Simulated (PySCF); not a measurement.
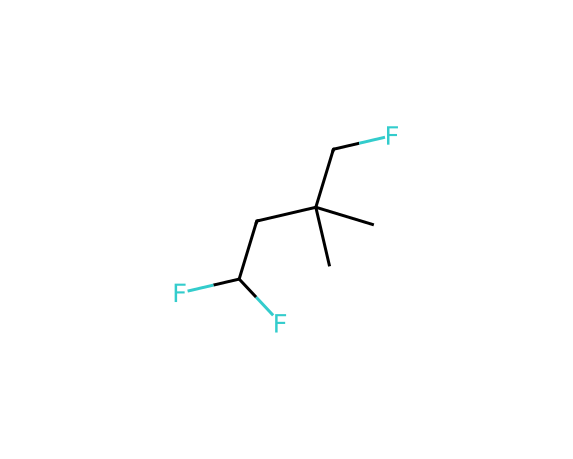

> Transcribe the drawing into SMILES.

CC(C)(CF)CC(F)F

> Give the formula, hydrogens included.

C6H11F3.

> An optimisation with PBE0-D3(BJ)/def2-SVP gave a structure of which point group?

C1. Other conformers may differ.

The parts below concern this one geometry. Atoms keep their numbers from picture to picture. The geometry was computed by an optimisation with PBE0-D3(BJ)/def2-SVP. No frequency run is at hand to confirm it as a minimum.

### Polarisability

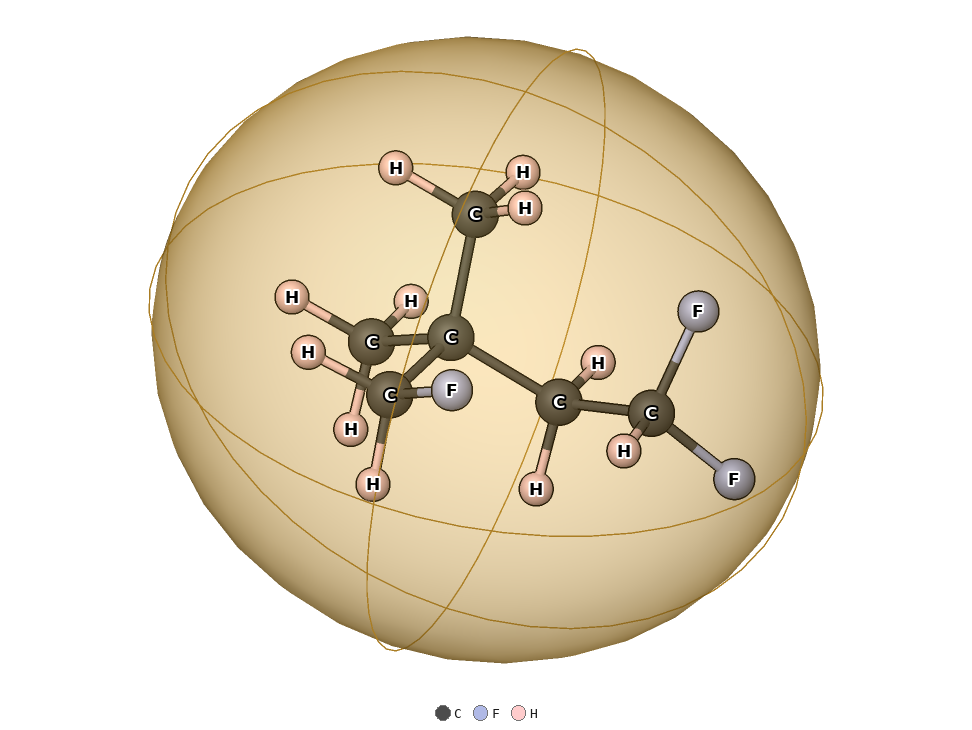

The ellipsoid shows the static dipole polarisability: its half-axes are proportional to the principal values. No frequency run is at hand to confirm it as a minimum. Method: CAM-B3LYP/def2-SVPD (PySCF 2.14.0).

> How large and how anisotropic is the polarisability?

Principal values 72.3, 73.8, 79.9 bohr³; mean 75.3 bohr³ (11.16 Å³); anisotropy 7.0 bohr³, so the longest axis is 1.11 times the shortest.

### NMR shielding

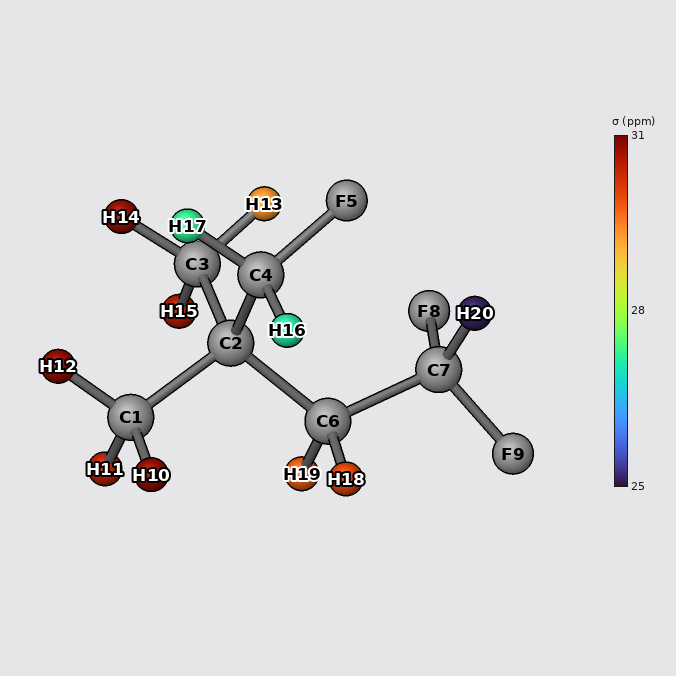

Atoms are coloured by their isotropic NMR shieldings (H only, the others grey). No frequency run is at hand to confirm it as a minimum. Properties computed with GIAO ωB97X-D/pcSseg-1 NMR shielding, non-relativistic, gas phase (PySCF 2.14.0).

Give the isotropic NMR shieldings of the H atoms atom by atom.

```csv
atom,σ (ppm)
H10,30.75
H11,30.40
H12,30.79
H13,29.31
H14,30.73
H15,30.51
H16,27.17
H17,27.28
H18,29.96
H19,29.73
H20,25.15
```

### Excitation

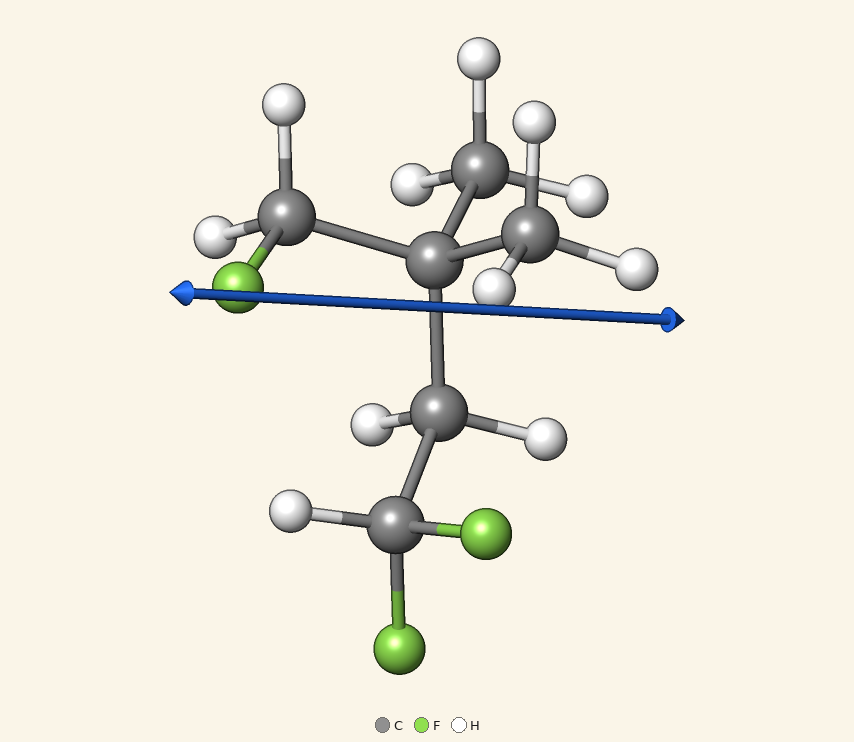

The double arrow shows the direction of the transition dipole to excited singlet state 4 (its length means nothing). No frequency run is at hand to confirm it as a minimum. Level of theory: TDDFT CAM-B3LYP/def2-SVPD, vertical, gas phase, core orbitals frozen in the response (PySCF 2.14.0).

> Give its energy, strength and character.

9.37 eV (132 nm), oscillator strength 0.055, mainly HOMO → LUMO+1 (weight 0.65); transition dipole 1.24 D.

### Charges

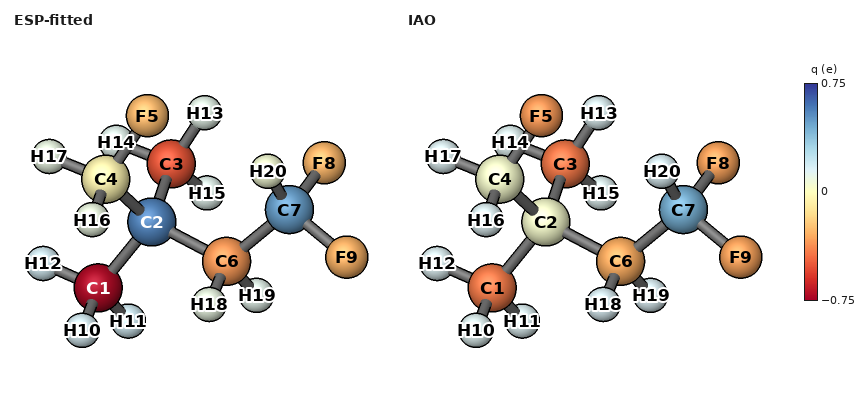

Atomic charges of one calculation by 2 schemes, on one colour scale. No frequency run is at hand to confirm it as a minimum. Computed with PBE0/pcSseg-1 in acetone (IEF-PCM) (PySCF 2.14.0).

> On which atom do the schemes disagree most?

On C2 (from 0.04 to 0.56 e).

List the charges (e), one line for each set of equivalent atoms.

```
atom  ESP-fitted    IAO
  C1       −0.71  −0.41
  C2        0.56   0.04
  C3       −0.50  −0.42
  C4       −0.05   0.04
  F5       −0.26  −0.34
  C6       −0.34  −0.29
  C7        0.49   0.44
  F8       −0.27  −0.32
  F9       −0.28  −0.32
 H10        0.17   0.14
 H11        0.18   0.15
 H12        0.18   0.14
 H13        0.11   0.14
 H14        0.13   0.14
 H15        0.13   0.14
 H16        0.09   0.14
 H17        0.10   0.14
 H18        0.10   0.15
 H19        0.12   0.15
 H20        0.05   0.16
```

Wall time of the runs with 20 atoms in the input: PBE0/pcSseg-1 NMR shielding, 73 s; wB97X-D/pcSseg-1 NMR shielding, 82 s; PBE0-D3(BJ)/def2-SVP geometry optimisation, 6.2 min; TDDFT CAM-B3LYP/def2-SVPD, 19 min. They ran on one thread of Arm Neoverse N1. The times give a sense of scale, and aren't a controlled comparison. The hosts were shared with other jobs, which can slow a run.
